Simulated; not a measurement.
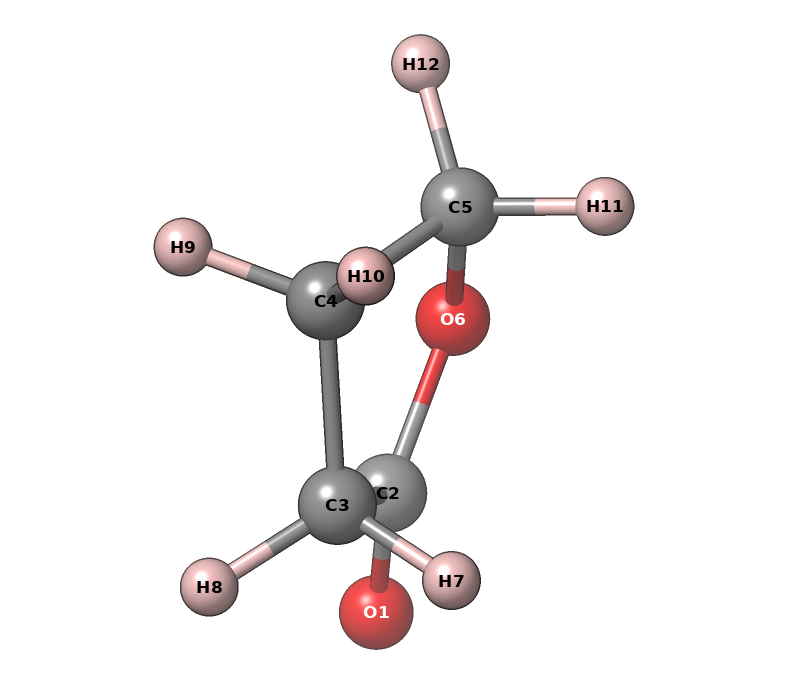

C2 lies behind C3. The molecule seen a little off the C3–C2 bond, C3 in front. Distant atoms are faded towards the background colour. Computed geometry: PBE0-D4/def2-TZVP optimisation. No frequency run is at hand to confirm it as a minimum.

> What is the torsion angle C4–C3–C2–O6? The sign is positive where the front bond must turn clockwise to cover the back bond.

17°, synperiplanar.

Run time: a run of the PBE0-D4/def2-TZVP relaxation behind this (12 atoms in its input) took 61 s of wall time on 4 threads of Arm Neoverse N1. The host was shared, and the program was a development build.
